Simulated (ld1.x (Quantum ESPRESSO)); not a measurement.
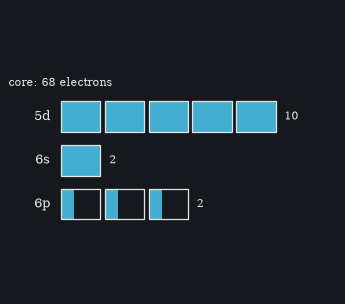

The valence shells of the reference configuration: a box for each of the 2l + 1 orbitals, shaded by the share of the shell that is filled, with the electron count at the right.

Pb: pseudopotential generation (part 1 of 2)

- system: lead (Pb, Z = 82), core [Xe] 4f14, reference valence 5d10 6s2 6p2, valence charge 14.
- method: RRKJ potential, PBE, fully relativistic, made with ld1.x (Quantum ESPRESSO) 7.5

## Input file
```
 &input
   title='Pb', zed=82., rel=2, dft='PBE', iswitch=3,
   config='[Xe] 4f14 5d10 6s2 6p2', rel_dist='average',
   nld=5, rlderiv=2.35, eminld=-4.0, emaxld=5.0, deld=0.02
 /
 &inputp
   pseudotype=2, tm=.false., lloc=2,
   nlcc=.false.,
   file_pseudopw='Pb.UPF', file_wfcaegen='ae.wfc', file_wfcncgen='nc.wfc', file_beta='beta', file_chi='chi'
 /
3
6S  1  0   2.00   0.00  1.75  1.75  0.0
6P  2  1   2.00   0.00  2.00  2.00  0.0
5D  3  2  10.00   0.00  2.15  2.15  0.0
 &test
   configts(1)='5d10 6s2 6p2'
 /
```

## Input of the test run
```
 &input
   title='Pb', zed=82., rel=2, dft='PBE', iswitch=2,
   config='[Xe] 4f14 5d10 6s2 6p2', rel_dist='average'
 /
 &test
   file_pseudo='Pb.UPF', nconf=8,
   configts(1)='5d10 6s2 6p2',
   configts(2)='5d10 6s2 6p1',
   configts(3)='5d10 6s2 6p0',
   configts(4)='5d10 6s1 6p0',
   configts(5)='5d9 6s2 6p3',
   configts(6)='5d10 6s1 6p3',
   configts(7)='5d10 6s0 6p0',
   configts(8)='5d9 6s2 6p2'
 /
```

Hardware: 1 CPU thread, shared host.

Run as:
```bash
ld1.x < Pb.in > Pb.out
```

## Output
```
     Program LD1 v.7.5
     --------------------------- All-electron run ----------------------------

     Pb
     dirac relativistic calculation

     atomic number is 82.00
     dft =PBE   lsd =0 sic =0 latt =0  beta=0.20 tr2=1.0E-14
     Exchange-correlation= PBE
                           (   1   4   3   4   0   0   0)
     mesh =1281 r(mesh) =  98.81810 a.u. xmin = -7.00 dx = 0.01250
     1 Ry =  13.60569312 eV, c = 137.03599908

     n l j   nl                  e(Ry)          e(Ha)          e(eV)
     Spin orbit split results
     1 0 0.5 1S 1( 2.00)     -6466.5181     -3233.2590    -87981.4607
     2 0 0.5 2S 1( 2.00)     -1155.5614      -577.7807    -15722.2133
     2 1 0.5 2P 1( 2.00)     -1109.5520      -554.7760    -15096.2237
     2 1 1.5 2P 1( 4.00)      -948.5931      -474.2966    -12906.2667
     3 0 0.5 3S 1( 2.00)      -277.3509      -138.6755     -3773.5513
     3 1 0.5 3P 1( 2.00)      -256.6256      -128.3128     -3491.5685
     3 1 1.5 3P 1( 4.00)      -220.7118      -110.3559     -3002.9371
     4 0 0.5 4S 1( 2.00)       -62.7859       -31.3929      -854.2453
     4 1 0.5 4P 1( 2.00)       -53.8211       -26.9105      -732.2727
     4 1 1.5 4P 1( 4.00)       -45.0304       -22.5152      -612.6693
     3 2 1.5 3D 1( 4.00)      -186.7200       -93.3600     -2540.4549
     3 2 2.5 3D 1( 6.00)      -179.0797       -89.5398     -2436.5034
     5 0 0.5 5S 1( 2.00)       -10.5600        -5.2800      -143.6755
     5 1 0.5 5P 1( 2.00)        -7.5046        -3.7523      -102.1049
     5 1 1.5 5P 1( 4.00)        -5.8626        -2.9313       -79.7649
     4 2 1.5 4D 1( 4.00)       -30.4495       -15.2248      -414.2866
     4 2 2.5 4D 1( 6.00)       -28.8093       -14.4046      -391.9704
     4 3 2.5 4F 1( 6.00)        -9.9368        -4.9684      -135.1976
     4 3 3.5 4F 1( 8.00)        -9.5671        -4.7835      -130.1670
     5 2 1.5 5D 1( 4.00)        -1.6642        -0.8321       -22.6427
     5 2 2.5 5D 1( 6.00)        -1.4744        -0.7372       -20.0605
     6 0 0.5 6S 1( 2.00)        -0.8810        -0.4405       -11.9861
     6 1 0.5 6P 1( 0.67)        -0.3367        -0.1683        -4.5804
     6 1 1.5 6P 1( 1.33)        -0.2292        -0.1146        -3.1181
     Averaged results
     1 0     1S 1( 2.00)     -6466.5181     -3233.2590    -87981.4607
     2 0     2S 1( 2.00)     -1155.5614      -577.7807    -15722.2133
     2 1     2P 1( 6.00)     -1002.2461      -501.1230    -13636.2524
     3 0     3S 1( 2.00)      -277.3509      -138.6755     -3773.5513
     3 1     3P 1( 6.00)      -232.6831      -116.3415     -3165.8142
     4 0     4S 1( 2.00)       -62.7859       -31.3929      -854.2453
     4 1     4P 1( 6.00)       -47.9606       -23.9803      -652.5371
     3 2     3D 1(10.00)      -182.1358       -91.0679     -2478.0840
     5 0     5S 1( 2.00)       -10.5600        -5.2800      -143.6755
     5 1     5P 1( 6.00)        -6.4099        -3.2050       -87.2116
     4 2     4D 1(10.00)       -29.4654       -14.7327      -400.8969
     4 3     4F 1(14.00)        -9.7256        -4.8628      -132.3229
     5 2     5D 1(10.00)        -1.5503        -0.7752       -21.0934
     6 0     6S 1( 2.00)        -0.8810        -0.4405       -11.9861
     6 1     6P 1( 2.00)        -0.2650        -0.1325        -3.6056

     final scf error:  3.2E-15 reached in  28 iterations

     Etot =  -41857.142879 Ry,  -20928.571440 Ha, -569495.441018 eV

     Ekin =   48742.754780 Ry,   24371.377390 Ha,  663178.963509 eV
     Encl = -105966.267740 Ry,  -52983.133870 Ha,-1441744.520258 eV
     Eh   =   16146.837468 Ry,    8073.418734 Ha,  219688.915499 eV
     Exc  =    -780.467388 Ry,    -390.233694 Ha,  -10618.799767 eV

     normalization and overlap integrals

     s(1S/1S) =  1.000000  <r> =   0.0160  <r2> =    0.0004  r(max) =   0.0099
     s(2S/2S) =  1.000000  <r> =   0.0669  <r2> =    0.0054  r(max) =   0.0575
     s(2P/2P) =  1.000000  <r> =   0.0549  <r2> =    0.0038  r(max) =   0.0426
     s(2P/2P) =  1.000000  <r> =   0.0638  <r2> =    0.0050  r(max) =   0.0495
     s(3S/3S) =  1.000000  <r> =   0.1739  <r2> =    0.0347  r(max) =   0.1622
     s(3P/3P) =  1.000000  <r> =   0.1644  <r2> =    0.0316  r(max) =   0.1504
     s(3P/3P) =  1.000000  <r> =   0.1807  <r2> =    0.0379  r(max) =   0.1663
     s(4S/4S) =  1.000000  <r> =   0.3840  <r2> =    0.1666  r(max) =   0.3609
     s(4P/4P) =  1.000000  <r> =   0.3853  <r2> =    0.1691  r(max) =   0.3609
     s(4P/4P) =  1.000000  <r> =   0.4198  <r2> =    0.2003  r(max) =   0.3939
     s(3D/3D) =  1.000000  <r> =   0.1570  <r2> =    0.0289  r(max) =   0.1295
     s(3D/3D) =  1.000000  <r> =   0.1619  <r2> =    0.0306  r(max) =   0.1328
     s(5S/5S) =  1.000000  <r> =   0.8543  <r2> =    0.8180  r(max) =   0.7932
     s(5P/5P) =  1.000000  <r> =   0.9130  <r2> =    0.9401  r(max) =   0.8235
     s(5P/5P) =  1.000000  <r> =   1.0049  <r2> =    1.1398  r(max) =   0.9101
     s(4D/4D) =  1.000000  <r> =   0.4246  <r2> =    0.2083  r(max) =   0.3842
     s(4D/4D) =  1.000000  <r> =   0.4356  <r2> =    0.2191  r(max) =   0.3939
     s(4F/4F) =  1.000000  <r> =   0.4508  <r2> =    0.2435  r(max) =   0.3476
     s(4F/4F) =  1.000000  <r> =   0.4571  <r2> =    0.2503  r(max) =   0.3520
     s(5D/5D) =  1.000000  <r> =   1.2780  <r2> =    1.9026  r(max) =   1.0574
     s(5D/5D) =  1.000000  <r> =   1.3273  <r2> =    2.0574  r(max) =   1.0841
     s(6S/6S) =  1.000000  <r> =   2.3138  <r2> =    6.0886  r(max) =   1.9754
     s(6P/6P) =  1.000000  <r> =   3.0223  <r2> =   10.6588  r(max) =   2.4128
     s(6P/6P) =  1.000000  <r> =   3.5404  <r2> =   14.7121  r(max) =   2.7684

     ------------------------ End of All-electron run ------------------------

     --------------------- Generating NC pseudopotential ---------------------

      Generating local pot.: lloc=2, j= 1.50, matching radius rcloc =   2.1500

      Generating local pot.: lloc=2, j= 2.50, matching radius rcloc =   2.1500

     Fully relativistic calculation: |psi|^2

     Wfc 6S LC norm =  0.99990049 SC norm =  0.00009556 missing  0.00000395

     Wfc 6P LC norm =  0.99994432 SC norm =  0.00005540 missing  0.00000028

     Wfc 6P LC norm =  0.99996064 SC norm =  0.00003378 missing  0.00000559

      Wfc   6S  rcut= 1.765  Estimated cut-off energy=       38.84 Ry
      This function has    0 nodes for 0 < r <    1.765

      Wfc   6P  rcut= 2.000  Estimated cut-off energy=       42.62 Ry
      This function has    0 nodes for 0 < r <    2.000

      Wfc   6P  rcut= 2.000  Estimated cut-off energy=       41.96 Ry
      This function has    0 nodes for 0 < r <    2.000

     ------------------- End of pseudopotential generation -------------------

     --------------------------- All-electron run ----------------------------

     Pb
     dirac relativistic calculation

     atomic number is 82.00
     dft =PBE   lsd =0 sic =0 latt =0  beta=0.20 tr2=1.0E-14
     Exchange-correlation= PBE
                           (   1   4   3   4   0   0   0)
     mesh =1281 r(mesh) =  98.81810 a.u. xmin = -7.00 dx = 0.01250
     1 Ry =  13.60569312 eV, c = 137.03599908

     n l j   nl                  e(Ry)          e(Ha)          e(eV)
     Spin orbit split results
     1 0 0.5 1S 1( 2.00)     -6466.5181     -3233.2590    -87981.4607
     2 0 0.5 2S 1( 2.00)     -1155.5614      -577.7807    -15722.2133
     2 1 0.5 2P 1( 2.00)     -1109.5520      -554.7760    -15096.2237
     2 1 1.5 2P 1( 4.00)      -948.5931      -474.2966    -12906.2667
     3 0 0.5 3S 1( 2.00)      -277.3509      -138.6755     -3773.5513
     3 1 0.5 3P 1( 2.00)      -256.6256      -128.3128     -3491.5685
     3 1 1.5 3P 1( 4.00)      -220.7118      -110.3559     -3002.9371
     4 0 0.5 4S 1( 2.00)       -62.7859       -31.3929      -854.2453
     4 1 0.5 4P 1( 2.00)       -53.8211       -26.9105      -732.2727
     4 1 1.5 4P 1( 4.00)       -45.0304       -22.5152      -612.6693
     3 2 1.5 3D 1( 4.00)      -186.7200       -93.3600     -2540.4549
     3 2 2.5 3D 1( 6.00)      -179.0797       -89.5398     -2436.5034
     5 0 0.5 5S 1( 2.00)       -10.5600        -5.2800      -143.6755
     5 1 0.5 5P 1( 2.00)        -7.5046        -3.7523      -102.1049
     5 1 1.5 5P 1( 4.00)        -5.8626        -2.9313       -79.7649
     4 2 1.5 4D 1( 4.00)       -30.4495       -15.2248      -414.2866
     4 2 2.5 4D 1( 6.00)       -28.8093       -14.4046      -391.9704
     4 3 2.5 4F 1( 6.00)        -9.9368        -4.9684      -135.1976
     4 3 3.5 4F 1( 8.00)        -9.5671        -4.7835      -130.1670
     5 2 1.5 5D 1( 4.00)        -1.6642        -0.8321       -22.6427
     5 2 2.5 5D 1( 6.00)        -1.4744        -0.7372       -20.0605
     6 0 0.5 6S 1( 2.00)        -0.8810        -0.4405       -11.9861
     6 1 0.5 6P 1( 0.67)        -0.3367        -0.1683        -4.5804
     6 1 1.5 6P 1( 1.33)        -0.2292        -0.1146        -3.1181
     Averaged results
     1 0     1S 1( 2.00)     -6466.5181     -3233.2590    -87981.4607
     2 0     2S 1( 2.00)     -1155.5614      -577.7807    -15722.2133
     2 1     2P 1( 6.00)     -1002.2461      -501.1230    -13636.2524
     3 0     3S 1( 2.00)      -277.3509      -138.6755     -3773.5513
     3 1     3P 1( 6.00)      -232.6831      -116.3415     -3165.8142
     4 0     4S 1( 2.00)       -62.7859       -31.3929      -854.2453
     4 1     4P 1( 6.00)       -47.9606       -23.9803      -652.5371
     3 2     3D 1(10.00)      -182.1358       -91.0679     -2478.0840
     5 0     5S 1( 2.00)       -10.5600        -5.2800      -143.6755
     5 1     5P 1( 6.00)        -6.4099        -3.2050       -87.2116
     4 2     4D 1(10.00)       -29.4654       -14.7327      -400.8969
     4 3     4F 1(14.00)        -9.7256        -4.8628      -132.3229
     5 2     5D 1(10.00)        -1.5503        -0.7752       -21.0934
     6 0     6S 1( 2.00)        -0.8810        -0.4405       -11.9861
     6 1     6P 1( 2.00)        -0.2650        -0.1325        -3.6056

     final scf error:  3.2E-15 reached in  28 iterations

     Etot =  -41857.142879 Ry,  -20928.571440 Ha, -569495.441018 eV

     Ekin =   48742.754780 Ry,   24371.377390 Ha,  663178.963509 eV
     Encl = -105966.267740 Ry,  -52983.133870 Ha,-1441744.520258 eV
     Eh   =   16146.837468 Ry,    8073.418734 Ha,  219688.915499 eV
     Exc  =    -780.467388 Ry,    -390.233694 Ha,  -10618.799767 eV

     normalization and overlap integrals

     s(1S/1S) =  1.000000  <r> =   0.0160  <r2> =    0.0004  r(max) =   0.0099
     s(2S/2S) =  1.000000  <r> =   0.0669  <r2> =    0.0054  r(max) =   0.0575
     s(2P/2P) =  1.000000  <r> =   0.0549  <r2> =    0.0038  r(max) =   0.0426
     s(2P/2P) =  1.000000  <r> =   0.0638  <r2> =    0.0050  r(max) =   0.0495
     s(3S/3S) =  1.000000  <r> =   0.1739  <r2> =    0.0347  r(max) =   0.1622
     s(3P/3P) =  1.000000  <r> =   0.1644  <r2> =    0.0316  r(max) =   0.1504
     s(3P/3P) =  1.000000  <r> =   0.1807  <r2> =    0.0379  r(max) =   0.1663
     s(4S/4S) =  1.000000  <r> =   0.3840  <r2> =    0.1666  r(max) =   0.3609
     s(4P/4P) =  1.000000  <r> =   0.3853  <r2> =    0.1691  r(max) =   0.3609
     s(4P/4P) =  1.000000  <r> =   0.4198  <r2> =    0.2003  r(max) =   0.3939
     s(3D/3D) =  1.000000  <r> =   0.1570  <r2> =    0.0289  r(max) =   0.1295
     s(3D/3D) =  1.000000  <r> =   0.1619  <r2> =    0.0306  r(max) =   0.1328
     s(5S/5S) =  1.000000  <r> =   0.8543  <r2> =    0.8180  r(max) =   0.7932
     s(5P/5P) =  1.000000  <r> =   0.9130  <r2> =    0.9401  r(max) =   0.8235
     s(5P/5P) =  1.000000  <r> =   1.0049  <r2> =    1.1398  r(max) =   0.9101
     s(4D/4D) =  1.000000  <r> =   0.4246  <r2> =    0.2083  r(max) =   0.3842
     s(4D/4D) =  1.000000  <r> =   0.4356  <r2> =    0.2191  r(max) =   0.3939
     s(4F/4F) =  1.000000  <r> =   0.4508  <r2> =    0.2435  r(max) =   0.3476
     s(4F/4F) =  1.000000  <r> =   0.4571  <r2> =    0.2503  r(max) =   0.3520
     s(5D/5D) =  1.000000  <r> =   1.2780  <r2> =    1.9026  r(max) =   1.0574
     s(5D/5D) =  1.000000  <r> =   1.3273  <r2> =    2.0574  r(max) =   1.0841
     s(6S/6S) =  1.000000  <r> =   2.3138  <r2> =    6.0886  r(max) =   1.9754
     s(6P/6P) =  1.000000  <r> =   3.0223  <r2> =   10.6588  r(max) =   2.4128
     s(6P/6P) =  1.000000  <r> =   3.5404  <r2> =   14.7121  r(max) =   2.7684

     ------------------------ End of All-electron run ------------------------

     Computing logarithmic derivative in   2.33859

       Warning: n=2, l=1 expected 0 nodes, found 1
       Setting wfc to zero for this iteration
       (This warning will only be printed once per wavefunction)

     Computing logarithmic derivative in   2.33859
     Computing the partial wave expansion
     R is outside the sphere for l=    0 j= 0.50
     R is outside the sphere for l=    1 j= 0.50
     R is outside the sphere for l=    1 j= 1.50
       no projector for channel:   2
       no projector for channel:   2

     ---------------------- Testing the pseudopotential ----------------------

     Pb
     dirac relativistic calculation

     atomic number is 82.00   valence charge is 14.00
     dft =PBE   lsd =0 sic =0 latt =0  beta=0.20 tr2=1.0E-14
     mesh =1281 r(mesh) =  98.81810 xmin = -7.00 dx = 0.01250

     n l  j  nl             e AE (Ry)       e PS (Ry)    De AE-PS (Ry)
     3 2 1.5 5D   1( 4.00)       -1.66421       -1.54809       -0.11612  !
     3 2 2.5 5D   1( 6.00)       -1.47442       -1.54809        0.07367  !
     1 0 0.5 6S   1( 2.00)       -0.88096       -0.88097        0.00000
     2 1 0.5 6P   1( 0.67)       -0.33665       -0.33665       -0.00000
     2 1 1.5 6P   1( 1.33)       -0.22918       -0.22918        0.00000

     eps = 5.4E-15  iter = 36

     Etot =  -41857.142879 Ry,  -20928.571440 Ha, -569495.441018 eV
     Etotps =  -119.034658 Ry,     -59.517329 Ha,   -1619.549021 eV

     Ekin =      69.982981 Ry,      34.991490 Ha,     952.166959 eV
     Encl =    -282.749047 Ry,    -141.374524 Ha,   -3846.996767 eV
     Ehrt =     105.592036 Ry,      52.796018 Ha,    1436.652833 eV
     Ecxc =     -14.489044 Ry,      -7.244522 Ha,    -197.133486 eV
     Epseu=       2.628417 Ry,       1.314209 Ha,      35.761441 eV

     ---------------------- End of pseudopotential test ----------------------
```

## Output of the test run (extracts)
```
     ---------------------- Testing the pseudopotential ----------------------

     Pb
     dirac relativistic calculation

     atomic number is 82.00   valence charge is 14.00
     dft =PBE   lsd =0 sic =0 latt =0  beta=0.20 tr2=1.0E-14
     mesh =1281 r(mesh) =  98.81810 xmin = -7.00 dx = 0.01250

     n l  j  nl             e AE (Ry)       e PS (Ry)    De AE-PS (Ry)
     3 2 1.5 5D   1( 4.00)       -1.66421       -1.54809       -0.11612  !
     3 2 2.5 5D   1( 6.00)       -1.47442       -1.54809        0.07367  !
     1 0 0.5 6S   1( 2.00)       -0.88096       -0.88097        0.00000
     2 1 0.5 6P   1( 0.67)       -0.33665       -0.33665       -0.00000
     2 1 1.5 6P   1( 1.33)       -0.22918       -0.22918        0.00000

     eps = 1.7E-15  iter = 42

     Etot =  -41857.142879 Ry,  -20928.571440 Ha, -569495.441018 eV
     Etotps =  -119.034658 Ry,     -59.517329 Ha,   -1619.549025 eV

     Ekin =      69.982980 Ry,      34.991490 Ha,     952.166955 eV
     Encl =    -282.749047 Ry,    -141.374524 Ha,   -3846.996767 eV
     Ehrt =     105.592036 Ry,      52.796018 Ha,    1436.652833 eV
     Ecxc =     -14.489044 Ry,      -7.244522 Ha,    -197.133486 eV
     Epseu=       2.628417 Ry,       1.314209 Ha,      35.761441 eV

     ---------------------- End of pseudopotential test ----------------------

     ---------------------- Testing the pseudopotential ----------------------

     Pb
     dirac relativistic calculation

     atomic number is 82.00   valence charge is 14.00
     dft =PBE   lsd =0 sic =0 latt =0  beta=0.20 tr2=1.0E-14
     mesh =1281 r(mesh) =  98.81810 xmin = -7.00 dx = 0.01250

     n l  j  nl             e AE (Ry)       e PS (Ry)    De AE-PS (Ry)
     3 2 1.5 5D   1( 4.00)       -2.23140       -2.11306       -0.11834  !
     3 2 2.5 5D   1( 6.00)       -2.04085       -2.11306        0.07221  !
     1 0 0.5 6S   1( 2.00)       -1.41066       -1.41040       -0.00025
     2 1 0.5 6P   1( 0.33)       -0.82504       -0.82533        0.00028
     2 1 1.5 6P   1( 0.67)       -0.68901       -0.68863       -0.00038

     eps = 6.1E-15  iter = 34

     Etot =  -41856.650580 Ry,  -20928.325290 Ha, -569488.742950 eV
     Etotps =  -118.542388 Ry,     -59.271194 Ha,   -1612.851354 eV
     dEtot_ae =       0.492299 Ry
     dEtot_ps =       0.492270 Ry,   Delta E=       0.000029 Ry

     Ekin =      69.874267 Ry,      34.937134 Ha,     950.687836 eV
     Encl =    -274.899298 Ry,    -137.449649 Ha,   -3740.195495 eV
     Ehrt =      98.064589 Ry,      49.032295 Ha,    1334.236706 eV
     Ecxc =     -14.098536 Ry,      -7.049268 Ha,    -191.820358 eV
     Epseu=       2.516590 Ry,       1.258295 Ha,      34.239956 eV

     ---------------------- End of pseudopotential test ----------------------

     ---------------------- Testing the pseudopotential ----------------------

     Pb
     dirac relativistic calculation

     atomic number is 82.00   valence charge is 14.00
     dft =PBE   lsd =0 sic =0 latt =0  beta=0.20 tr2=1.0E-14
     mesh =1281 r(mesh) =  98.81810 xmin = -7.00 dx = 0.01250

     n l  j  nl             e AE (Ry)       e PS (Ry)    De AE-PS (Ry)
     3 2 1.5 5D   1( 4.00)       -2.89611       -2.77465       -0.12146  !
     3 2 2.5 5D   1( 6.00)       -2.70407       -2.77465        0.07058  !
     1 0 0.5 6S   1( 2.00)       -2.01620       -2.01555       -0.00065
     2 1 0.5 6P   1( 0.00)       -1.38565       -1.38979        0.00414
     2 1 1.5 6P   1( 0.00)       -1.21969       -1.21779       -0.00190

     eps = 3.5E-15  iter = 51

     Etot =  -41855.650624 Ry,  -20927.825312 Ha, -569475.137851 eV
     Etotps =  -117.542731 Ry,     -58.771365 Ha,   -1599.250322 eV
     dEtot_ae =       1.492255 Ry
     dEtot_ps =       1.491927 Ry,   Delta E=       0.000328 Ry

     Ekin =      69.780378 Ry,      34.890189 Ha,     949.410406 eV
     Encl =    -265.698692 Ry,    -132.849346 Ha,   -3615.014864 eV
     Ehrt =      89.831036 Ry,      44.915518 Ha,    1222.213507 eV
     Ecxc =     -13.640365 Ry,      -6.820183 Ha,    -185.586625 eV
     Epseu=       2.184913 Ry,       1.092456 Ha,      29.727254 eV

     ---------------------- End of pseudopotential test ----------------------

     ---------------------- Testing the pseudopotential ----------------------

     Pb
     dirac relativistic calculation

     atomic number is 82.00   valence charge is 14.00
     dft =PBE   lsd =0 sic =0 latt =0  beta=0.20 tr2=1.0E-14
     mesh =1281 r(mesh) =  98.81810 xmin = -7.00 dx = 0.01250

     n l  j  nl             e AE (Ry)       e PS (Ry)    De AE-PS (Ry)
     3 2 1.5 5D   1( 4.00)       -3.74907       -3.62207       -0.12700  !
     3 2 2.5 5D   1( 6.00)       -3.55322       -3.62207        0.06885  !
     1 0 0.5 6S   1( 1.00)       -2.75388       -2.75166       -0.00222
     2 1 0.5 6P   1( 0.00)       -2.06716       -2.06716        0.00000
     2 1 1.5 6P   1( 0.00)       -1.86452       -1.85736       -0.00715  !

     eps = 8.2E-15  iter = 43

     Etot =  -41853.268783 Ry,  -20926.634392 Ha, -569442.731260 eV
     Etotps =  -115.162207 Ry,     -57.581103 Ha,   -1566.861647 eV
     dEtot_ae =       3.874096 Ry
     dEtot_ps =       3.872451 Ry,   Delta E=       0.001645 Ry

     Ekin =      70.319069 Ry,      35.159535 Ha,     956.739680 eV
     Encl =    -253.790589 Ry,    -126.895295 Ha,   -3452.996878 eV
     Ehrt =      80.039298 Ry,      40.019649 Ha,    1088.990132 eV
     Ecxc =     -12.953913 Ry,      -6.476956 Ha,    -176.246960 eV
     Epseu=       1.223927 Ry,       0.611964 Ha,      16.652378 eV

     ---------------------- End of pseudopotential test ----------------------
```

(Continued in part 2.) Outcome of the run: generated, with a ghost state; no spin-orbit splitting in 5d; the pseudo-atom misses its reference levels by up to 1.58 eV (5d); ld1.x warns of wrong node counts.

Run time: the run behind this took 3 s on one thread (processor not recorded).
